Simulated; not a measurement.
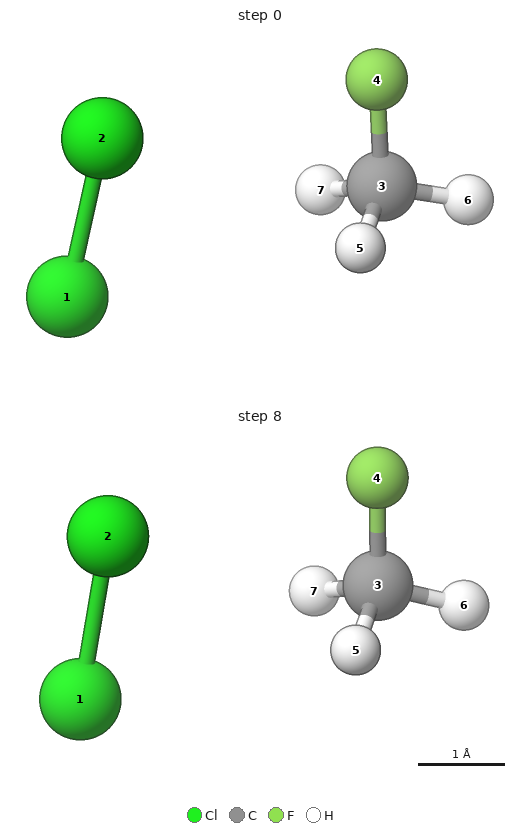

The structure of CH3Cl2F (coarse preliminary run) before (top) and after (bottom) a relaxation, at one scale.

A ball-and-stick model, seen at a tilt.

All numbers below come from RKS PBE-D4/def2-SVP. Settings: force threshold 0.03 eV/Å; at most 250 steps.

### Summarise the run.

Cl1 moves most after the best rigid fit: 0.16 Å. Largest moves by element: Cl 0.16 Å, H 0.08 Å, C 0.06 Å, F 0.04 Å. Near-neighbour distances that change, for instance: Cl1–Cl2 2.018 → 2.056 Å, C3–H5 1.091 → 1.112 Å, C3–F4 1.368 → 1.377 Å. Bond angles that change, for instance: H5–C3–H7 110.8° → 108.2°, F4–C3–H5 108.1° → 110.3°. The energy falls by 0.061 eV in 7 accepted moves (8 points after the start). The largest force component goes from 0.81 to 0.0083 eV/Å. The line search rejected the trial step at point 3 of the run, counted from 0. Cost: 2.5 s on 4 threads of AMD EPYC 9R45 96-Core, on a shared host.

Limits of the set-up: the start holds two separate molecules, 3.4 Å apart at their closest, whose relative position is a soft coordinate.
